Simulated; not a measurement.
# Ge3Se2: a trial structure relaxed, part 2 of 4

Aim: relax Ge3Se2 from this start, anti-tetradymite type (R-3m, No. 166), and see where it ends.

DFT PBE, scalar-relativistic, plane waves, PAW. Earlier steps stand in the parts before.

### 3 A loose first relaxation

Input file input.yaml:

```yaml
crystal:
  lattice:
    - [1.8816188749, 1.0863531639, 8.722257947]
    - [-1.8816188749, 1.0863531639, 8.722257947]
    - [0.0, -2.1727063279, 8.722257947]
  atoms:
    - { symbol: Ge, position: [0.0, 0.0, 0.0] }
    - { symbol: Ge, position: [0.2095, 0.2095, 0.2095] }
    - { symbol: Ge, position: [0.7905, 0.7905, 0.7905] }
    - { symbol: Se, position: [0.4, 0.4, 0.4] }
    - { symbol: Se, position: [0.6, 0.6, 0.6] }
basis:
  ecutwfc: 420
kpoints:
  mp_grid: { grid: [6, 6, 6] }
hamiltonian:
  xc: pbe
scf:
  occupations: { method: gaussian, width: 0.1 }
  lower_state_search: "off"
output:
  forces: true
  stress: true
  eigenvalues: true
relax:
  adjacent_minimum: "off"
  f_tol: 0.04
  max_steps: 70
  cell: { stress_tol: 0.4 }
```

On the command line:

```sh
dft run input.yaml --threads 1 --pin off --max-ram 2560MiB --backend cpu --events-out ev --progress --plain --runs-dir out
```

The program printed:

```text
Warning: RAYON_NUM_THREADS=1 ignored (pool sized by the plan → 1); use --threads N
basis.fft_grid_basis auto: the FFT boxes are laid along the combinations [[1, 0, -1], [0, 1, -1], [0, 0, 1]] of the cell's own vectors, 3.763, 3.763 and 8.989 Å long. The dense box has 27×27×64 points. Along the cell's own vectors, as sized, it would have 64×64×64, 5.62 times as many. Of the 12 symmetry operations that the crystal satisfies within crystal.symmetry.tolerance (time reversal apart; of a slab, those that keep its plane) the dense box along the cell's own vectors carries 12, and the one as laid loses 8 of those. basis.fft_grid_basis: typed keeps the cell's own vectors: state it where this run's energies or levels are differenced outside the engine with another run's, or held beside a run that keeps those vectors.
Engine: dft, aarch64-unknown-linux-gnu
Pseudopotentials: kind: paw
Pseudopotential: Ge, paw, valence charge 14, recommended cutoff 420 eV (normal), Ge.paw
Pseudopotential: Se, paw, valence charge 16, recommended cutoff 420 eV (normal), Se.paw
Functional definition: PBE
  parameter kappa = 0.804
  parameter beta = 0.06672455060314922
  exchange = pbe_x(kappa = kappa, mu = beta*pi^2/3)
  correlation = pbe_c(beta = beta)
Crystal: 5 atoms, lattice volume = 106.975 Å³
Basis set: ecut = 420 eV, 2111 PW (Γ), FFT grids on a1−a3, a2−a3, a3, exchange–correlation on 54×54×128 points (8 copies of the dense FFT grid, shifted against one another)
Bands: 45, of which v1, the nominal top of the filled ones, is band 37 counted from 1 (36 counted from 0)
Symmetry: 12 space group operations
Space group: R-3m (ITA 166), of the structure as read, at distance tolerance 4.7e-5 Å
k-points: 32 of 216
Non-local potential: Ge, projectors of the file, l = 0: 2, l = 1: 2, l = 2: 3, l = 3: 1
Non-local potential: Se, projectors of the file, l = 0: 2, l = 1: 2, l = 2: 3, l = 3: 1
PAW form: soft (Blöchl's): semilocal exchange-correlation on the pseudo side does not see the compensation charge
PAW one-centre angular grid: Ge, 590 points (default); XC on 64 Gauss nodes
PAW one-centre angular grid: Se, 590 points (default); XC on 64 Gauss nodes
Initial density: superposition of atomic densities (neutral atoms: chi_scale 0, normalization atom), corrected by the library's trained network
Initial wavefunctions: pseudopotential atomic-orbital guess
Functional: x = pbe(κ = 0.804, μ = 0.2195149727645171), c = pbe(β = 0.06672455060314922)
SCF iter   1: F=—  HF=-23822.684696 eV  |F-HF|=—  |Δ(HF+E_count)|=         —  Δρ=1.64e-3  dr2=9.09e-3  ethr=1.77e-3  ⟨swp⟩=6.0  Hψ=5104  notcnv=0  defer=7
preconditioner: auto → Resta (q_TF=auto, 2.566 Å⁻¹)  ε∞=2.8  [insulator: Δε(μ)=0.150 eV  Ē_g=19.773 eV  σ=0.100 eV  W_gap=0.71  n_scr=36 (ndim 8)  ℏωp=26.4 eV  f_vac=0.001  D(μ)=1.38/eV (n_scr^D=4)  ε∞_Penn≈2.8]
SCF iter   2: F=—  HF=-23822.681556 eV  |F-HF|=—  |Δ(HF+E_count)|=   3.14e-3  Δρ=8.63e-4  dr2=1.61e-3  ethr=1.23e-5  ⟨swp⟩=2.8  Hψ=2836  notcnv=0  defer=7
SCF iter   3: F=—  HF=-23822.681389 eV  |F-HF|=—  |Δ(HF+E_count)|=   1.67e-4  Δρ=3.67e-4  dr2=1.40e-4  ethr=2.17e-6  ⟨swp⟩=2.0  Hψ=2223  notcnv=0  defer=7
SCF iter   4: F=—  HF=-23822.681325 eV  |F-HF|=—  |Δ(HF+E_count)|=   6.43e-5  Δρ=1.49e-4  dr2=2.34e-5  ethr=1.89e-7  ⟨swp⟩=2.0  Hψ=2501  notcnv=0  defer=7
SCF iter   5: F=—  HF=-23822.681334 eV  |F-HF|=—  |Δ(HF+E_count)|=   8.83e-6  Δρ=3.36e-5  dr2=1.34e-6  ethr=3.16e-8  ⟨swp⟩=3.0  Hψ=2630  notcnv=0  defer=7
SCF iter   6: F=—  HF=-23822.681335 eV  |F-HF|=—  |Δ(HF+E_count)|=   7.25e-7  Δρ=1.20e-5  dr2=1.11e-7  ethr=1.82e-9  ⟨swp⟩=2.0  Hψ=2543  notcnv=0  defer=7
SCF iter   7: F=-23822.681335 eV  HF=-23822.681335 eV  |F-HF|=4.37e-11  |Δ(HF+E_count)|=   3.74e-8  Δρ=3.08e-6  dr2=1.06e-8  ethr=1.35e-10  ⟨swp⟩=7.7  Hψ=5613  notcnv=0
SCF 1 converged in 7 iterations: F = -23822.681335 eV  dr2 = 1.06e-8
relax step   1: F+E_penalty+E_count = -23822.68133459 eV  Δ(F+E_penalty+E_count) = +0.000e0 eV  max|allowed force component| = 1.352e0 eV/Å  Δτ_max = 0.0000 Å  P = +4.074 GPa  Ω = 106.975 Å³  (7 SCF iters, dr2 threshold 1.00e-7 eV, accepted)
Crystal: 5 atoms, lattice volume = 109.607 Å³
Basis set: ecut = 420 eV, 2159 PW (Γ), FFT grids on a1−a3, a2−a3, a3, exchange–correlation on 54×54×128 points (8 copies of the dense FFT grid, shifted against one another)
Initial density: handed on by an earlier stage of this run
Initial wavefunctions: those handed on with the density
iter 1 solved again at ethr=9.77e-5 eV; its pass at ethr=3.10e-3 eV (dr2=7.23e-2 eV) is discarded
SCF iter   1: F=—  HF=-23822.993199 eV  |F-HF|=—  |Δ(HF+E_count)|=         —  Δρ=9.08e-3  dr2=7.26e-2  ethr=9.77e-5  ⟨swp⟩=1.1  Hψ=6344  notcnv=0
preconditioner: auto → Kerker (q_TF=auto, 2.555 Å⁻¹)  [metal: Δε(μ)=0.091 eV  Ē_g=19.689 eV  σ=0.100 eV  W_gap=0.48  n_scr=36 (ndim 8)  ℏωp=26.1 eV  f_vac=0.002  D(μ)=1.44/eV (n_scr^D=4)]
SCF iter   2: F=—  HF=-23822.982102 eV  |F-HF|=—  |Δ(HF+E_count)|=   1.11e-2  Δρ=4.97e-3  dr2=2.85e-2  ethr=9.77e-5  ⟨swp⟩=1.5  Hψ=1462  notcnv=0
preconditioner: auto → Resta (q_TF=auto, 2.555 Å⁻¹)  ε∞=2.8  [insulator: Δε(μ)=0.102 eV  Ē_g=19.701 eV  σ=0.100 eV  W_gap=0.52  n_scr=36 (ndim 8)  ℏωp=26.1 eV  f_vac=0.002  D(μ)=1.36/eV (n_scr^D=4)  ε∞_Penn≈2.8]
SCF iter   3: F=—  HF=-23822.977666 eV  |F-HF|=—  |Δ(HF+E_count)|=   4.44e-3  Δρ=6.92e-4  dr2=7.56e-4  ethr=3.86e-5  ⟨swp⟩=2.2  Hψ=2532  notcnv=0
SCF iter   4: F=—  HF=-23822.977520 eV  |F-HF|=—  |Δ(HF+E_count)|=   1.46e-4  Δρ=2.53e-4  dr2=8.26e-5  ethr=1.02e-6  ⟨swp⟩=2.0  Hψ=2298  notcnv=0
SCF iter   5: F=—  HF=-23822.977526 eV  |F-HF|=—  |Δ(HF+E_count)|=   6.43e-6  Δρ=9.59e-5  dr2=3.13e-5  ethr=1.12e-7  ⟨swp⟩=2.2  Hψ=2121  notcnv=0
SCF iter   6: F=—  HF=-23822.977526 eV  |F-HF|=—  |Δ(HF+E_count)|=   2.89e-7  Δρ=2.58e-5  dr2=8.72e-7  ethr=4.24e-8  ⟨swp⟩=2.0  Hψ=2184  notcnv=0
SCF iter   7: F=-23822.977527 eV  HF=-23822.977527 eV  |F-HF|=5.07e-8  |Δ(HF+E_count)|=   5.89e-7  Δρ=6.16e-6  dr2=4.72e-8  ethr=6.76e-10  ⟨swp⟩=5.0  Hψ=5256  notcnv=0
SCF 2 converged in 7 iterations: F = -23822.977527 eV  dr2 = 4.72e-8
relax step   2: F+E_penalty+E_count = -23822.97752683 eV  Δ(F+E_penalty+E_count) = -2.962e-1 eV  max|allowed force component| = 1.004e-1 eV/Å  Δτ_max = 0.1945 Å  P = -0.393 GPa  Ω = 109.607 Å³  energy of the carried Pulay correction = -3.343e-4 eV  (7 SCF iters, dr2 threshold 5.00e-7 eV, accepted)
Crystal: 5 atoms, lattice volume = 108.807 Å³
Basis set: ecut = 420 eV, 2153 PW (Γ), FFT grids on a1−a3, a2−a3, a3, exchange–correlation on 54×54×128 points (8 copies of the dense FFT grid, shifted against one another)
iter 1 solved again at ethr=2.53e-5 eV; its pass at ethr=3.10e-3 eV (dr2=1.87e-2 eV) is discarded
SCF iter   1: F=—  HF=-23822.991235 eV  |F-HF|=—  |Δ(HF+E_count)|=         —  Δρ=2.07e-3  dr2=1.88e-2  ethr=2.53e-5  ⟨swp⟩=2.0  Hψ=6445  notcnv=0
preconditioner: auto → Resta (q_TF=auto, 2.559 Å⁻¹)  ε∞=2.8  [insulator: Δε(μ)=0.132 eV  Ē_g=19.767 eV  σ=0.100 eV  W_gap=0.65  n_scr=36 (ndim 8)  ℏωp=26.2 eV  f_vac=0.001  D(μ)=1.58/eV (n_scr^D=4)  ε∞_Penn≈2.8]
SCF iter   2: F=—  HF=-23822.988915 eV  |F-HF|=—  |Δ(HF+E_count)|=   2.32e-3  Δρ=9.21e-4  dr2=1.17e-3  ethr=2.53e-5  ⟨swp⟩=1.7  Hψ=1475  notcnv=0
SCF iter   3: F=—  HF=-23822.988779 eV  |F-HF|=—  |Δ(HF+E_count)|=   1.36e-4  Δρ=3.70e-4  dr2=1.88e-4  ethr=1.58e-6  ⟨swp⟩=1.9  Hψ=1512  notcnv=0
SCF iter   4: F=—  HF=-23822.988781 eV  |F-HF|=—  |Δ(HF+E_count)|=   1.46e-6  Δρ=7.82e-5  dr2=6.77e-6  ethr=2.55e-7  ⟨swp⟩=2.1  Hψ=2240  notcnv=0
SCF iter   5: F=—  HF=-23822.988779 eV  |F-HF|=—  |Δ(HF+E_count)|=   1.44e-6  Δρ=2.72e-5  dr2=5.34e-7  ethr=9.14e-9  ⟨swp⟩=2.0  Hψ=2296  notcnv=0
SCF iter   6: F=-23822.988779 eV  HF=-23822.988779 eV  |F-HF|=5.12e-8  |Δ(HF+E_count)|=   2.39e-7  Δρ=8.19e-6  dr2=7.19e-8  ethr=6.76e-10  ⟨swp⟩=5.2  Hψ=5719  notcnv=0
SCF 3 converged in 6 iterations: F = -23822.988779 eV  dr2 = 7.19e-8
relax step   3: F+E_penalty+E_count = -23822.98877922 eV  Δ(F+E_penalty+E_count) = -1.125e-2 eV  max|allowed force component| = 8.866e-2 eV/Å  Δτ_max = 0.0292 Å  P = -0.218 GPa  Ω = 108.807 Å³  energy of the carried Pulay correction = -2.336e-4 eV  (6 SCF iters, dr2 threshold 5.00e-7 eV, accepted)
Crystal: 5 atoms, lattice volume = 107.696 Å³
iter 1 solved again at ethr=9.62e-5 eV; its pass at ethr=3.10e-3 eV (dr2=7.12e-2 eV) is discarded
SCF iter   1: F=—  HF=-23823.006566 eV  |F-HF|=—  |Δ(HF+E_count)|=         —  Δρ=3.53e-3  dr2=7.14e-2  ethr=9.62e-5  ⟨swp⟩=1.1  Hψ=6227  notcnv=0
preconditioner: auto → Kerker (q_TF=auto, 2.563 Å⁻¹)  [metal: Δε(μ)=0.057 eV  Ē_g=19.835 eV  σ=0.100 eV  W_gap=0.31  n_scr=36 (ndim 8)  ℏωp=26.3 eV  f_vac=0.002  D(μ)=1.93/eV (n_scr^D=4)]
SCF iter   2: F=—  HF=-23823.001261 eV  |F-HF|=—  |Δ(HF+E_count)|=   5.30e-3  Δρ=1.98e-3  dr2=2.93e-2  ethr=9.62e-5  ⟨swp⟩=1.0  Hψ=1440  notcnv=0
SCF iter   3: F=—  HF=-23822.998107 eV  |F-HF|=—  |Δ(HF+E_count)|=   3.15e-3  Δρ=5.48e-4  dr2=1.58e-3  ethr=3.96e-5  ⟨swp⟩=1.6  Hψ=1469  notcnv=0
SCF iter   4: F=—  HF=-23822.997786 eV  |F-HF|=—  |Δ(HF+E_count)|=   3.20e-4  Δρ=3.77e-4  dr2=3.08e-4  ethr=2.14e-6  ⟨swp⟩=2.1  Hψ=2591  notcnv=0
SCF iter   5: F=—  HF=-23822.997754 eV  |F-HF|=—  |Δ(HF+E_count)|=   3.20e-5  Δρ=1.19e-4  dr2=3.49e-5  ethr=4.17e-7  ⟨swp⟩=2.8  Hψ=2457  notcnv=0
SCF iter   6: F=—  HF=-23822.997762 eV  |F-HF|=—  |Δ(HF+E_count)|=   7.28e-6  Δρ=4.36e-5  dr2=2.21e-6  ethr=4.72e-8  ⟨swp⟩=2.0  Hψ=2141  notcnv=0
SCF iter   7: F=—  HF=-23822.997762 eV  |F-HF|=—  |Δ(HF+E_count)|=   1.40e-7  Δρ=2.14e-5  dr2=5.04e-7  ethr=6.76e-10  ⟨swp⟩=6.1  Hψ=6270  notcnv=0
SCF iter   8: F=-23822.997762 eV  HF=-23822.997762 eV  |F-HF|=5.94e-8  |Δ(HF+E_count)|=   2.62e-8  Δρ=8.35e-6  dr2=1.05e-7  ethr=6.76e-10  ⟨swp⟩=4.3  Hψ=5280  notcnv=0
SCF 4 converged in 8 iterations: F = -23822.997762 eV  dr2 = 1.05e-7
relax step   4: F+E_penalty+E_count = -23822.99776167 eV  Δ(F+E_penalty+E_count) = -8.982e-3 eV  max|allowed force component| = 1.320e-2 eV/Å  Δτ_max = 0.0379 Å  P = +0.138 GPa  Ω = 107.696 Å³  energy of the carried Pulay correction = -9.235e-5 eV  (8 SCF iters, dr2 threshold 5.00e-7 eV, accepted)
Basis set: ecut = 420 eV, 2111 PW (Γ), FFT grids on a1−a3, a2−a3, a3, exchange–correlation on 54×54×120 points (8 copies of the dense FFT grid, shifted against one another)
Initial wavefunctions: pseudopotential atomic-orbital guess (no wavefunctions were taken with the density)
iter 1 solved again at ethr=1.11e-7 eV; its pass at ethr=3.10e-3 eV (dr2=8.21e-5 eV) is discarded
SCF iter   1: F=—  HF=-23822.992429 eV  |F-HF|=—  |Δ(HF+E_count)|=         —  Δρ=6.56e-4  dr2=1.03e-5  ethr=1.11e-7  ⟨swp⟩=3.1  Hψ=8035  notcnv=0
preconditioner: auto → Kerker (q_TF=auto, 2.563 Å⁻¹)  [metal: Δε(μ)=0.030 eV  Ē_g=19.811 eV  σ=0.100 eV  W_gap=0.17  n_scr=36 (ndim 8)  ℏωp=26.3 eV  f_vac=0.003  D(μ)=1.98/eV (n_scr^D=4)]
SCF iter   2: F=—  HF=-23822.996485 eV  |F-HF|=—  |Δ(HF+E_count)|=   4.06e-3  Δρ=3.33e-4  dr2=2.56e-6  ethr=1.39e-8  ⟨swp⟩=2.0  Hψ=1810  notcnv=0
SCF iter   3: F=—  HF=-23822.997835 eV  |F-HF|=—  |Δ(HF+E_count)|=   1.35e-3  Δρ=1.41e-5  dr2=3.82e-8  ethr=3.45e-9  ⟨swp⟩=2.0  Hψ=1809  notcnv=0
SCF iter   4: F=—  HF=-23822.997837 eV  |F-HF|=—  |Δ(HF+E_count)|=   2.10e-6  Δρ=3.02e-6  dr2=1.36e-8  ethr=4.32e-12  ⟨swp⟩=5.0  Hψ=5532  notcnv=0
SCF iter   5: F=—  HF=-23822.997837 eV  |F-HF|=—  |Δ(HF+E_count)|=   2.10e-8  Δρ=1.88e-6  dr2=6.57e-9  ethr=1.84e-11  ⟨swp⟩=2.0  Hψ=1809  notcnv=0
SCF iter   6: F=-23822.997837 eV  HF=-23822.997837 eV  |F-HF|=5.82e-11  |Δ(HF+E_count)|=   6.01e-9  Δρ=7.36e-7  dr2=1.05e-9  ethr=4.32e-12  ⟨swp⟩=4.0  Hψ=4241  notcnv=0
SCF 5 converged in 6 iterations: F = -23822.997837 eV  dr2 = 1.05e-9
relax step   5: F+E_penalty+E_count = -23822.99783742 eV  Δ(F+E_penalty+E_count) = -7.575e-5 eV  max|allowed force component| = 1.316e-2 eV/Å  Δτ_max = 0.0000 Å  P = +0.137 GPa  Ω = 107.696 Å³  stress off target by 1.66e-1 GPa  SCF on the basis re-selected at this cell (its energy is not comparable with the rows above)  (6 SCF iters)
basis re-selected at this cell: Δ(F+E_penalty+E_count) = -7.575e-5 eV, ΔP = -0.001 GPa vs the last step (what re-selecting the basis moved, of the pressure what is left beyond the Pulay correction that the steps carried, after the strain that the cell walked since its last selection, with what the two solves' SCF thresholds leave and, on support functions, any second-order correction that the steps lacked; it is no measure of the basis error at this ecutwfc). The dense FFT grid was sized anew with the basis: this SCF ran on 27×27×60 points, the steps before it on 27×27×64, so part of this shift can come from that change (see relax.cell in the input reference). This SCF's stress stands 1.66e-1 GPa from its target on what of the cell is left free (relax.cell.stress_tol is 4.00e-1 GPa) and its largest allowed force component is 1.32e-2 eV/Å (relax.f_tol is 4.00e-2 eV/Å): within both
SCF converged after 6 iterations
Free energy (F): -23822.997837 eV
Harris-Foulkes:  -23822.997837 eV  (|F-HF|=5.82e-11)
Internal energy: -23822.987941 eV  (E = F + TS)
E sigma→0 (E₀):  -23822.992889 eV
Entropy (-TS):   -0.009896 eV (-1.979 meV/atom)
Fermi energy:    9.879106 eV
--- Per-component energies (eV) ---
  E_band       = -1130.948484
  E_kinetic    = 564.288247
  E_local      = -11260.460847  (includes V_loc(G=0)·N_el)
  E_nonlocal   = 54.687851
  E_hartree    = 5189.772334
  E_xc         = -433.824157
  E_vxc        = -388.056171  (∫ρ·V_xc dr)
  E_paw        = -9871.317867  (= ΣΔE_a)
  E_vpaw       = -480.953712  (= ΣTr[D̂ρ^β])
  E_aug_tail   = -0.000242  (compensation charges beyond the density's cutoff)
  E_ewald      = -8066.133260
  E_smearing   = -0.009896  (= −TS)
  E_closure    = 0.000000  (closes the sum)
  Σ components = -23822.997837   (vs F -23822.997837, Δ=0.00e0)
--- Forces (eV/Å), atoms counted from 1 ---
  atom   1  Ge     0.00000000     0.00000000    -0.00000000
  atom   2  Ge    -0.00000000     0.00000000    -0.01316433
  atom   3  Ge     0.00000000    -0.00000000     0.01316433
  atom   4  Se    -0.00000000    -0.00000000     0.01132791
  atom   5  Se     0.00000000     0.00000000    -0.01132791
  max |Σ_I F_I| component: 2.31e-18 eV/Å
--- Stress (GPa, compression-positive) ---
        0.166266       0.000000       0.000000
        0.000000       0.166266       0.000000
        0.000000       0.000000       0.079146
  P = ⅓ Tr σ = 0.1372 GPa (1.372 kbar)
--- Band table (eV; the first three rows and the last of 32) ---
  k-point 0: bands = ["-38.4866", "-38.4865", "-38.4813", "-38.4813", "-38.4813", "-38.4813", "-38.4655", "-38.4655", "-38.4655", "-38.4655", "-15.1026", "-15.1026", "-15.0954", "-15.0954", "-15.0940", "-15.0933", "-15.0933", "-15.0508", "-15.0492", "-15.0492", "-14.9942", "-14.9942", "-14.9910", "-14.9634", "-14.9634", "-5.0862", "-4.3040", "-1.1102", "2.4720", "3.4149", "7.9097", "7.9097", "8.0505", "8.0505", "8.8610", "8.9265", "11.0004", "11.0004", "11.7386", "11.7386", "11.8557", "11.9521", "14.4021", "14.4021", "14.6018"]
  k-point 1: bands = ["-38.4865", "-38.4864", "-38.4814", "-38.4814", "-38.4813", "-38.4813", "-38.4655", "-38.4655", "-38.4654", "-38.4654", "-15.1038", "-15.1008", "-15.0945", "-15.0944", "-15.0928", "-15.0927", "-15.0893", "-15.0511", "-15.0449", "-15.0440", "-14.9966", "-14.9960", "-14.9918", "-14.9727", "-14.9636", "-4.8256", "-4.1092", "-0.7673", "2.2271", "3.4779", "6.3206", "6.7121", "7.2926", "7.7503", "7.8487", "9.3906", "10.4393", "10.5075", "11.0705", "12.5561", "12.9669", "13.4086", "13.8229", "14.2511", "14.6654"]
  k-point 2: bands = ["-38.4863", "-38.4863", "-38.4815", "-38.4814", "-38.4814", "-38.4813", "-38.4655", "-38.4655", "-38.4651", "-38.4651", "-15.1068", "-15.0986", "-15.0965", "-15.0923", "-15.0905", "-15.0898", "-15.0724", "-15.0537", "-15.0311", "-15.0310", "-15.0062", "-15.0036", "-14.9942", "-14.9917", "-14.9643", "-4.1553", "-3.6661", "0.1498", "1.3656", "3.0093", "4.8848", "5.9139", "6.1288", "6.6534", "7.1511", "8.0083", "9.4486", "10.4025", "11.1127", "12.2813", "12.4194", "13.4877", "13.6224", "15.2635", "15.3008"]
  k-point 31: bands = ["-38.4866", "-38.4865", "-38.4813", "-38.4813", "-38.4813", "-38.4813", "-38.4655", "-38.4655", "-38.4655", "-38.4655", "-15.1025", "-15.1025", "-15.0955", "-15.0955", "-15.0940", "-15.0933", "-15.0933", "-15.0508", "-15.0491", "-15.0491", "-14.9943", "-14.9943", "-14.9910", "-14.9634", "-14.9634", "-4.9527", "-4.5344", "-0.4829", "0.9434", "5.2049", "7.0641", "7.9366", "7.9366", "8.0284", "8.0284", "10.4153", "10.6103", "10.6956", "10.6956", "12.7646", "12.7646", "13.3025", "13.3025", "13.4735", "13.7538"]
--- Relaxed structure (4 steps of the walk, 4 accepted, 1 SCFs on fresh bases) ---
  F+E_penalty+E_count = -23822.99783742 eV   max|allowed force component| = 1.316e-2 eV/Å   (the final SCF, on the basis selected at the relaxed cell)
  cell:  # Å, volume = 107.6957 Å³
    - [1.9046273040494368, 1.0996370866824776, 8.570137334241224]
    - [-1.9046273040494368, 1.0996370866824776, 8.570137334241224]
    - [-4.571331578379427e-34, -2.1992741734140826, 8.57013733423492]
  atoms:
    - { symbol: Ge, position: [-4.740084860554861e-19, -4.740084860554853e-19, -4.740084860446499e-19] }
    - { symbol: Ge, position: [0.19950011741382032, 0.19950011741382032, 0.1995001174138203] }
    - { symbol: Ge, position: [0.8004998825861799, 0.8004998825861799, 0.8004998825861798] }
    - { symbol: Se, position: [0.400357385503402, 0.400357385503402, 0.400357385503402] }
    - { symbol: Se, position: [0.599642614496598, 0.599642614496598, 0.5996426144965977] }
```

Run time: 46 s. Hardware: 1 thread of Arm Neoverse V1, shared host; peak memory 0.44 GiB.

Step by step:

```csv
step,energy from step 1 (eV/cell),largest force component (eV/Å),pressure (GPa),volume (Å³)
1,0.0000,1.3519,4.07,106.98
2,-0.2962,0.1004,-0.39,109.61
3,-0.3074,0.0887,-0.22,108.81
4,-0.3164,0.0132,0.14,107.70
5,-0.3165,0.0132,0.14,107.70
```

Step 1 is the start. Step 5 repeats the geometry before it on a plane-wave basis chosen anew for that cell, so its energy need not be comparable with the rows above.

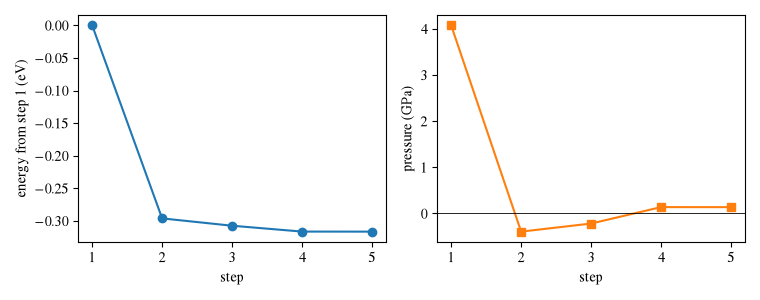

Energy and pressure along the relaxation.

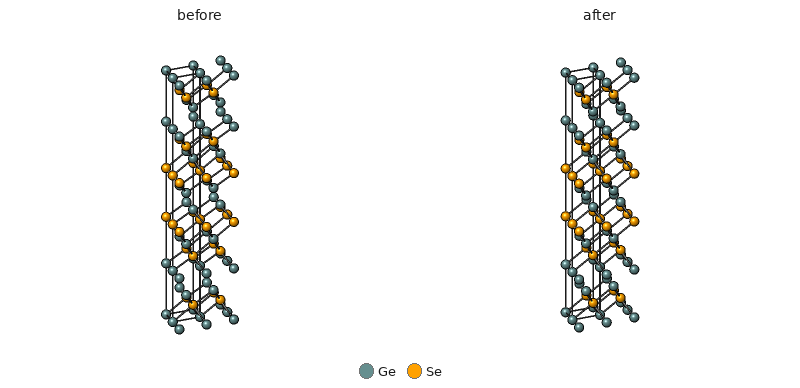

The structure before (left) and after (right) the relaxation, drawn at the same scale.

Lengths and angles in the start's conventional setting:

|  | before | after | change |
| --- | --- | --- | --- |
| a (Å) | 3.763 | 3.809 | +1.2 % |
| b (Å) | 3.763 | 3.809 | +1.2 % |
| c (Å) | 26.167 | 25.710 | -1.7 % |
| volume (Å³/atom) | 21.40 | 21.54 | +0.7 % |
| shortest distance (Å) | 2.638 | 2.773 | +5.1 % |
| space group (0.01 Å) | R-3m | R-3m | same |

The run keeps the 12 symmetry operations of the start, so it could not have lowered the symmetry.

(Part 2 of 4 ends here.)
